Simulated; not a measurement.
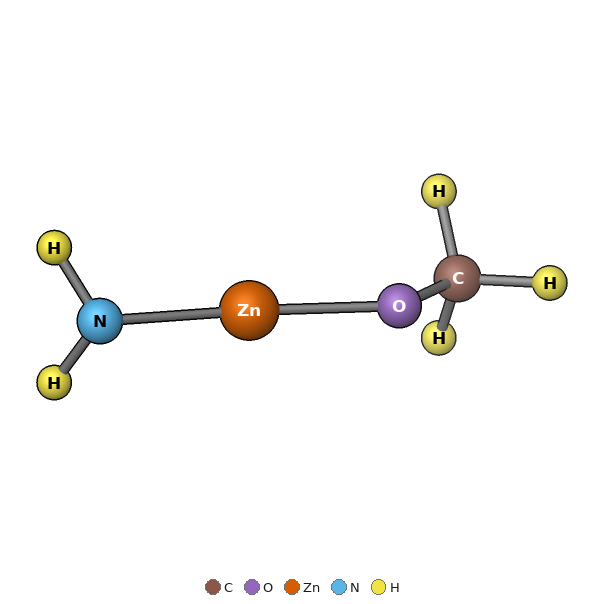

The geometry was computed by an optimisation with PBE0-D4/def2-TZVP. Properties computed with RKS B3LYP-D4/def2-TZVPP.

Predict the main results.

The species is CH₅NOZn (`C[O][Zn][NH2]`).
- dipole moment: 2.13 D
- HOMO energy (Kohn–Sham orbital): −6.85 eV
- LUMO energy (Kohn–Sham orbital): −0.96 eV
- HOMO–LUMO gap: 5.89 eV
- dispersion correction: −19.1 kJ/mol

Time and hardware: the B3LYP-D4/def2-TZVPP single point behind this (9 atoms in its input) took 1.4 s of wall time on 4 threads of AMD EPYC 9R45. The host was shared, and the program was a development build.
